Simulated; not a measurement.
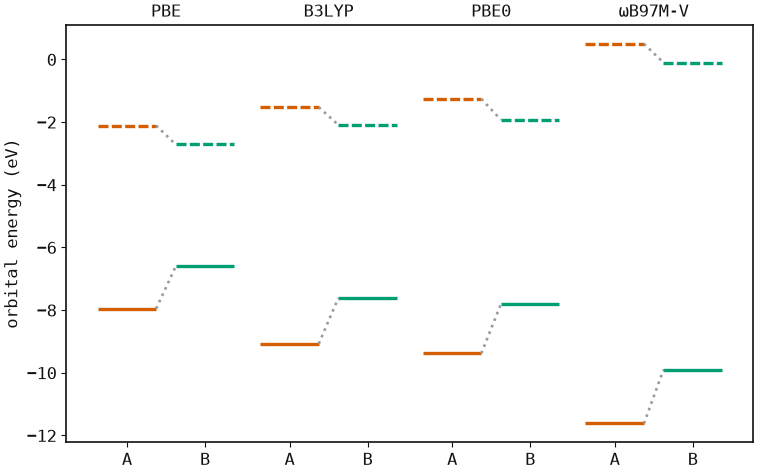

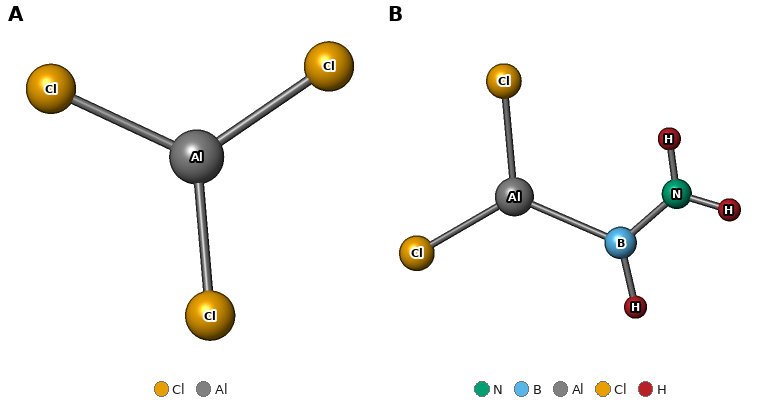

One change: A, AlCl₃ (SMILES [Cl][Al]([Cl])[Cl]), becomes B, AlBNH₃Cl₂ (SMILES N[BH][Al]([Cl])[Cl]). Cl on Al is replaced by BNH₃ (bound through B). HOMO (solid) and LUMO (dashed) computed in def2-TZVPP at PBE0-D4/def2-TZVP geometries, both minima by their frequencies, gas phase. Empty levels above zero depend strongly on the basis.

> What does the change do to HOMO and LUMO?

PBE: the HOMO rises by 1.35 eV, the LUMO falls by 0.60 eV, and the separation goes from 5.84 to 3.89 eV. B3LYP: the HOMO rises by 1.46 eV, the LUMO falls by 0.56 eV, and the separation goes from 7.55 to 5.52 eV. PBE0: the HOMO rises by 1.57 eV, the LUMO falls by 0.67 eV, and the separation goes from 8.12 to 5.88 eV. ωB97M-V: the HOMO rises by 1.72 eV, the LUMO falls by 0.60 eV, and the separation goes from 12.11 to 9.80 eV.

> Do the functionals agree on the effect?

They agree on the direction for both levels; the HOMO shift lies between 1.35 and 1.72 eV and the LUMO shift between −0.67 and −0.56 eV, while the separations themselves differ by up to 6.3 eV between functionals.

Known limits of this run: one conformer of each flexible molecule.
